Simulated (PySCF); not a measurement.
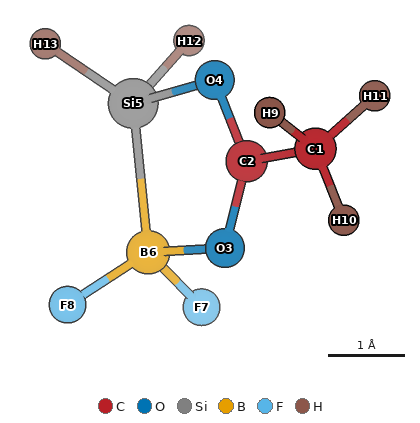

*The input geometry (ball-and-stick view, seen at a tilt; atoms are numbered from 1 in the order of the input).*

Geometry relaxation of C$_{2}$H$_{5}$BF$_{2}$O$_{2}$Si

C$_{2}$H$_{5}$BF$_{2}$O$_{2}$Si, computed with PBE0-D3(BJ)/def2-SVP geometry optimisation, gas phase (PySCF 2.14.0).

It belongs to a series of runs on one base structure; here: H on Si replaced by BF2.

Input file
```
{"job": {"xc": "PBE0", "basis": "def2-SVP", "d3": "d3bj", "grid": 1, "shake": 0.01, "kind": "geom"}, "charge": 0, "multiplicity": 1}
C      2.186260    -0.398890     0.090080
C      0.683630    -0.162250     0.012610
O     -0.093690    -1.137070    -0.047020
O      0.305670     1.049230     0.013480
Si    -1.490530     1.217160    -0.069300
B     -1.687360    -0.765000    -0.089990
F     -2.114190    -1.378660    -1.225730
F     -2.172790    -1.369580     1.021410
H      2.523860    -0.014680     1.070600
H      2.393800    -1.430030    -0.022740
H      2.646030     0.214520    -0.676850
H     -1.514900     2.103430    -1.221310
H     -1.659970     2.054960     1.134440
```

The first line tells a small driver script what to run in PySCF; the rest is the geometry in Å.

Launched with:
```bash
OMP_NUM_THREADS=1 python <driver script> task.json out
```

Log
```
step   0  E = -742.85105057  max force = 0.038559
step   1  E = -742.85803856  max force = 0.010683
step   2  E = -742.85877076  max force = 0.002828
step   3  E = -742.85885253  max force = 0.002646
step   4  E = -742.85890301  max force = 0.000778
step   5  E = -742.85893521  max force = 0.000950
step   6  E = -742.85892998  max force = 0.001881
step   7  E = -742.85896117  max force = 0.000857
step   8  E = -742.85896977  max force = 0.000478
step   9  E = -742.85896639  max force = 0.000849
step  10  E = -742.85896665  max force = 0.000724
step  11  E = -742.85896974  max force = 0.000305
optimisation converged
```

Trajectory as extended XYZ (Å, eV, eV/Å), 12 frames, from step=0 to step=11
```
13
Properties=species:S:1:pos:R:3:forces:R:3 step=0 energy=-20214.00669
C     2.1863   -0.3989    0.0901   -1.6156   1.4291   0.6145
C     0.6836   -0.1623    0.0126    1.9828  -0.7416   0.0676
O    -0.0937   -1.1371   -0.0470   -0.3088   0.4534   0.0261
O     0.3057    1.0492    0.0135   -0.2303   0.3270   0.0458
Si   -1.4905    1.2172   -0.0693    0.6260   0.7376   0.4060
B    -1.6874   -0.7650   -0.0900   -0.0826  -1.8889  -0.1984
F    -2.1142   -1.3787   -1.2257   -0.1486   0.3142  -0.3759
F    -2.1728   -1.3696    1.0214   -0.2295   0.2424   0.4908
H     2.5239   -0.0147    1.0706    0.0220  -0.1484  -0.1768
H     2.3938   -1.4300   -0.0227    0.4030  -1.3523  -0.1397
H     2.6460    0.2145   -0.6768    0.3436   0.1849  -0.3533
H    -1.5149    2.1034   -1.2213   -0.4016   0.3564  -0.6785
H    -1.6600    2.0550    1.1344   -0.3604   0.0859   0.2720
13
Properties=species:S:1:pos:R:3:forces:R:3 step=1 energy=-20214.19684
C     2.0279   -0.3302   -0.0931    0.1493  -0.3971  -0.1410
C     0.5739   -0.0701   -0.2049   -0.5493   0.0573   0.0056
O    -0.2415   -1.0182   -0.3094    0.2169  -0.0053   0.0207
O     0.1888    1.1610   -0.1820    0.0632  -0.0371  -0.0155
Si   -1.6032    1.3618   -0.3197   -0.2634  -0.4456  -0.0332
B    -1.8437   -0.7020   -0.3922    0.0625   0.4707   0.0844
F    -2.2681   -1.2154   -1.5758    0.0748  -0.0872   0.1105
F    -2.3833   -1.2534    0.7285    0.0518  -0.1190  -0.1625
H     2.3805    0.0063    0.8913   -0.0104   0.0482   0.0560
H     2.2405   -1.4066   -0.2203   -0.0724   0.3197   0.0352
H     2.5572    0.2640   -0.8520    0.0073  -0.0031   0.0267
H    -1.7965    2.1957   -1.5407    0.1348   0.1134   0.0453
H    -1.9843    2.1407    0.8946    0.1350   0.0850  -0.0322
13
Properties=species:S:1:pos:R:3:forces:R:3 step=2 energy=-20214.21677
C     2.0135   -0.3276   -0.0919    0.0735   0.0040  -0.0076
C     0.5570   -0.0648   -0.2002    0.0706   0.0606   0.0135
O    -0.2395   -1.0236   -0.2988   -0.1454   0.0296   0.0100
O     0.1696    1.1627   -0.1829    0.0718  -0.1318  -0.0118
Si   -1.6192    1.3498   -0.3379   -0.1050  -0.0568   0.0851
B    -1.8366   -0.7086   -0.3946    0.0722   0.0419  -0.0229
F    -2.2347   -1.2473   -1.5740   -0.0300  -0.0280  -0.0502
F    -2.3752   -1.2776    0.7155   -0.0234   0.0204  -0.0351
H     2.3639    0.0189    0.8918    0.0017   0.0156   0.0020
H     2.2216   -1.3969   -0.2104   -0.0173   0.0395   0.0101
H     2.5446    0.2608   -0.8534    0.0089   0.0089   0.0161
H    -1.7448    2.2524   -1.5188    0.0018  -0.0303  -0.0266
H    -1.9720    2.1353    0.8799    0.0207   0.0266   0.0174
13
Properties=species:S:1:pos:R:3:forces:R:3 step=3 energy=-20214.21899
C     2.0181   -0.3201   -0.0832   -0.0402  -0.0509   0.0211
C     0.5565   -0.0765   -0.1963    0.0006   0.1361  -0.0278
O    -0.2480   -1.0290   -0.2997    0.0602  -0.0531   0.0195
O     0.1692    1.1494   -0.1810    0.0180   0.0202   0.0116
Si   -1.6208    1.3429   -0.3316   -0.0341   0.0144   0.0286
B    -1.8427   -0.7078   -0.4069    0.0347  -0.0198  -0.0006
F    -2.2353   -1.2398   -1.5922   -0.0001   0.0091  -0.0430
F    -2.3934   -1.2829    0.6932   -0.0269  -0.0062   0.0014
H     2.3603    0.0359    0.9004   -0.0136  -0.0015  -0.0054
H     2.2387   -1.3852   -0.1966    0.0240  -0.0439   0.0042
H     2.5454    0.2729   -0.8437   -0.0193   0.0026   0.0029
H    -1.7401    2.2340   -1.5221   -0.0095  -0.0063  -0.0080
H    -1.9597    2.1398    0.8841    0.0063  -0.0007  -0.0043
13
Properties=species:S:1:pos:R:3:forces:R:3 step=4 energy=-20214.22037
C     2.0171   -0.3206   -0.0712   -0.0321   0.0400   0.0242
C     0.5578   -0.0670   -0.1921    0.0366   0.0059  -0.0224
O    -0.2415   -1.0238   -0.3003   -0.0315  -0.0265  -0.0004
O     0.1679    1.1574   -0.1771    0.0158   0.0045   0.0178
Si   -1.6251    1.3414   -0.3269   -0.0176   0.0165  -0.0363
B    -1.8362   -0.7085   -0.4210    0.0197  -0.0317   0.0318
F    -2.2172   -1.2320   -1.6148    0.0209   0.0349  -0.0173
F    -2.3981   -1.2932    0.6684   -0.0166  -0.0247   0.0015
H     2.3555    0.0377    0.9126    0.0010  -0.0003   0.0014
H     2.2337   -1.3871   -0.1803    0.0031  -0.0319   0.0006
H     2.5496    0.2686   -0.8308    0.0024   0.0018  -0.0003
H    -1.7506    2.2175   -1.5280   -0.0051   0.0224   0.0149
H    -1.9648    2.1430    0.8859    0.0034  -0.0109  -0.0154
13
Properties=species:S:1:pos:R:3:forces:R:3 step=5 energy=-20214.22124
C     2.0154   -0.3190   -0.0530   -0.0076   0.0346   0.0074
C     0.5581   -0.0641   -0.1865    0.0107  -0.0397   0.0132
O    -0.2384   -1.0234   -0.3010   -0.0488   0.0003  -0.0095
O     0.1661    1.1591   -0.1711   -0.0015   0.0002   0.0041
Si   -1.6285    1.3390   -0.3312    0.0169   0.0196  -0.0486
B    -1.8310   -0.7112   -0.4395    0.0067  -0.0378   0.0368
F    -2.1941   -1.2221   -1.6446    0.0155   0.0311  -0.0062
F    -2.4093   -1.3072    0.6358    0.0091  -0.0086  -0.0219
H     2.3471    0.0449    0.9308    0.0027  -0.0009   0.0059
H     2.2319   -1.3871   -0.1552   -0.0038  -0.0011   0.0009
H     2.5530    0.2663   -0.8120    0.0112  -0.0045   0.0003
H    -1.7482    2.2209   -1.5290   -0.0057   0.0149   0.0155
H    -1.9738    2.1376    0.8809   -0.0053  -0.0082   0.0023
13
Properties=species:S:1:pos:R:3:forces:R:3 step=6 energy=-20214.22110
C     2.0084   -0.3183    0.0055    0.0230   0.0102   0.0004
C     0.5558   -0.0623   -0.1634   -0.0260  -0.0967   0.0117
O    -0.2357   -1.0241   -0.3045   -0.0158   0.0539  -0.0145
O     0.1616    1.1591   -0.1501   -0.0436   0.0075  -0.0073
Si   -1.6338    1.3358   -0.3482    0.0742   0.0257  -0.0344
B    -1.8168   -0.7143   -0.5003   -0.0178  -0.0200   0.0244
F    -2.1248   -1.1839   -1.7380   -0.0123  -0.0073  -0.0042
F    -2.4422   -1.3438    0.5282    0.0299   0.0120  -0.0144
H     2.3208    0.0614    0.9894    0.0061  -0.0034   0.0083
H     2.2247   -1.3893   -0.0768   -0.0098   0.0369   0.0003
H     2.5630    0.2542   -0.7516    0.0089  -0.0110   0.0001
H    -1.7316    2.2397   -1.5318    0.0004   0.0000   0.0071
H    -2.0012    2.1193    0.8660   -0.0173  -0.0077   0.0226
13
Properties=species:S:1:pos:R:3:forces:R:3 step=7 energy=-20214.22195
C     2.0090   -0.3198   -0.0013    0.0125  -0.0029  -0.0046
C     0.5558   -0.0651   -0.1692   -0.0182  -0.0441   0.0269
O    -0.2379   -1.0247   -0.3086    0.0017   0.0274  -0.0141
O     0.1633    1.1574   -0.1549   -0.0242   0.0045  -0.0086
Si   -1.6301    1.3385   -0.3492    0.0373   0.0093  -0.0060
B    -1.8204   -0.7129   -0.4928   -0.0109  -0.0014   0.0000
F    -2.1407   -1.1889   -1.7249   -0.0078  -0.0055   0.0043
F    -2.4356   -1.3361    0.5454    0.0187   0.0135  -0.0170
H     2.3220    0.0572    0.9837   -0.0017  -0.0016   0.0034
H     2.2258   -1.3900   -0.0859   -0.0045   0.0170   0.0008
H     2.5637    0.2537   -0.7575    0.0048  -0.0060   0.0010
H    -1.7300    2.2462   -1.5293    0.0015  -0.0042   0.0015
H    -1.9967    2.1179    0.8688   -0.0091  -0.0061   0.0125
13
Properties=species:S:1:pos:R:3:forces:R:3 step=8 energy=-20214.22218
C     2.0078   -0.3242    0.0031    0.0010  -0.0077   0.0000
C     0.5551   -0.0683   -0.1699   -0.0037   0.0001   0.0098
O    -0.2405   -1.0245   -0.3161    0.0176  -0.0019  -0.0104
O     0.1654    1.1555   -0.1546   -0.0053   0.0066   0.0014
Si   -1.6252    1.3424   -0.3521    0.0030  -0.0038   0.0131
B    -1.8221   -0.7086   -0.4983   -0.0085   0.0170  -0.0246
F    -2.1472   -1.1842   -1.7294   -0.0011  -0.0055   0.0075
F    -2.4347   -1.3304    0.5414   -0.0011   0.0048   0.0009
H     2.3173    0.0512    0.9898   -0.0028  -0.0005  -0.0001
H     2.2235   -1.3940   -0.0817    0.0000  -0.0035   0.0012
H     2.5666    0.2483   -0.7508   -0.0012  -0.0005   0.0016
H    -1.7223    2.2559   -1.5276    0.0041  -0.0018  -0.0015
H    -1.9952    2.1142    0.8705   -0.0021  -0.0034   0.0009
13
Properties=species:S:1:pos:R:3:forces:R:3 step=9 energy=-20214.22209
C     2.0047   -0.3327    0.0162   -0.0085  -0.0082   0.0011
C     0.5541   -0.0720   -0.1685    0.0066   0.0337   0.0016
O    -0.2437   -1.0236   -0.3284    0.0269  -0.0248  -0.0091
O     0.1686    1.1534   -0.1495    0.0136   0.0043   0.0094
Si   -1.6184    1.3486   -0.3568   -0.0246  -0.0135   0.0246
B    -1.8234   -0.7008   -0.5145   -0.0084   0.0275  -0.0437
F    -2.1484   -1.1714   -1.7475    0.0041  -0.0048   0.0104
F    -2.4393   -1.3239    0.5219   -0.0152  -0.0028   0.0183
H     2.3074    0.0408    1.0058   -0.0033   0.0004  -0.0032
H     2.2175   -1.4028   -0.0678    0.0028  -0.0177   0.0006
H     2.5719    0.2377   -0.7329   -0.0037   0.0036   0.0015
H    -1.7069    2.2716   -1.5252    0.0064   0.0016  -0.0029
H    -1.9958    2.1086    0.8714    0.0033   0.0007  -0.0087
13
Properties=species:S:1:pos:R:3:forces:R:3 step=10 energy=-20214.22210
C     2.0024   -0.3401    0.0238   -0.0093  -0.0043   0.0027
C     0.5535   -0.0742   -0.1665    0.0096   0.0333  -0.0068
O    -0.2458   -1.0228   -0.3359    0.0182  -0.0248  -0.0073
O     0.1712    1.1523   -0.1434    0.0175  -0.0001   0.0130
Si   -1.6138    1.3533   -0.3585   -0.0272  -0.0119   0.0180
B    -1.8247   -0.6942   -0.5253   -0.0070   0.0188  -0.0372
F    -2.1486   -1.1624   -1.7593    0.0050  -0.0006   0.0089
F    -2.4446   -1.3172    0.5091   -0.0143  -0.0045   0.0195
H     2.3018    0.0305    1.0154   -0.0007  -0.0001  -0.0022
H     2.2122   -1.4107   -0.0618    0.0022  -0.0161   0.0005
H     2.5746    0.2303   -0.7216   -0.0033   0.0033   0.0014
H    -1.6941    2.2814   -1.5234    0.0061   0.0039  -0.0013
H    -1.9958    2.1075    0.8717    0.0033   0.0030  -0.0093
13
Properties=species:S:1:pos:R:3:forces:R:3 step=11 energy=-20214.22218
C     2.0018   -0.3432    0.0249   -0.0027  -0.0020   0.0011
C     0.5536   -0.0744   -0.1658    0.0034   0.0119  -0.0049
O    -0.2461   -1.0224   -0.3375    0.0046  -0.0088  -0.0062
O     0.1724    1.1524   -0.1407    0.0091  -0.0035   0.0111
Si   -1.6128    1.3548   -0.3580   -0.0132  -0.0053   0.0059
B    -1.8255   -0.6917   -0.5280   -0.0047   0.0052  -0.0157
F    -2.1484   -1.1599   -1.7619    0.0015   0.0013   0.0034
F    -2.4475   -1.3139    0.5062   -0.0035  -0.0002   0.0072
H     2.3013    0.0255    1.0172    0.0005  -0.0005  -0.0002
H     2.2098   -1.4143   -0.0623   -0.0003  -0.0048   0.0005
H     2.5750    0.2278   -0.7192   -0.0005   0.0008   0.0013
H    -1.6898    2.2841   -1.5225    0.0049   0.0031   0.0005
H    -1.9955    2.1089    0.8717    0.0009   0.0029  -0.0040
```

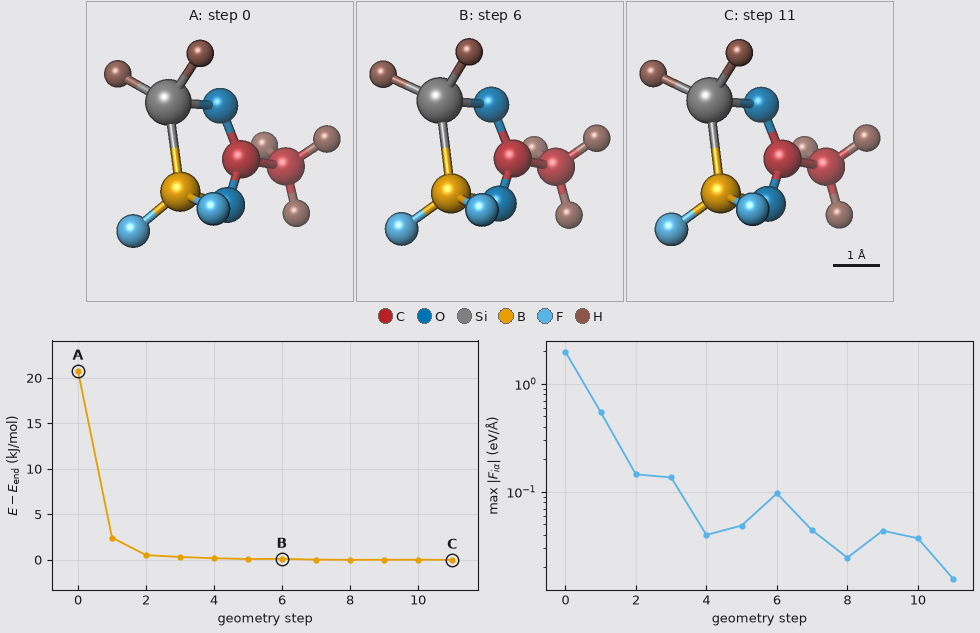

*Frames of the relaxation (ball-and-stick view, seen at a tilt) above the curves, on which the letters mark them (steps are counted from 0).*

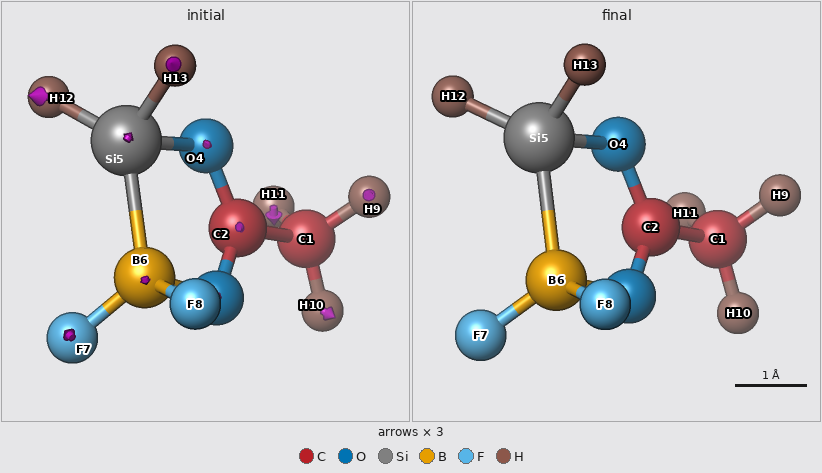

*Before (left) and after (right) the relaxation, at one scale (ball-and-stick view, seen at a tilt). The pink arrows give the displacements, magnified 3 times.*

After 11 geometry steps the energy has fallen by 20.8 kJ/mol. Largest force component: 2 eV/Å at the start, 0.016 eV/Å at the end. H12 moves most after the best rigid fit: 0.14 Å. Largest moves by element: H 0.14 Å, F 0.07 Å, Si 0.05 Å, C 0.04 Å, B 0.04 Å, O 0.04 Å. Distances before and after: Si5–B6 1.992 → 2.065 Å, Si5–H12 1.454 → 1.492 Å, C1–C2 1.523 → 1.485 Å, C1–H10 1.058 → 1.095 Å. Among the angles that change: O4–Si5–H12 96.3° → 102.4°, O4–Si5–H13 97.4° → 102.2°, B6–Si5–H12 126.6° → 123.2°. (Atoms are counted from 1 in the order of the input.)

Key numbers

| quantity | value |
| --- | --- |
| outcome | converged |
| total energy | −742.858970 hartree |
| dipole moment | 4.80 D |
| point group | C1 |
| hardware | 1 CPU thread, shared host |
| wall time | 1.7 min |
| peak memory | 0.55 GiB |

Hardware used: one thread of Arm Neoverse V1. The machine was shared with other jobs.
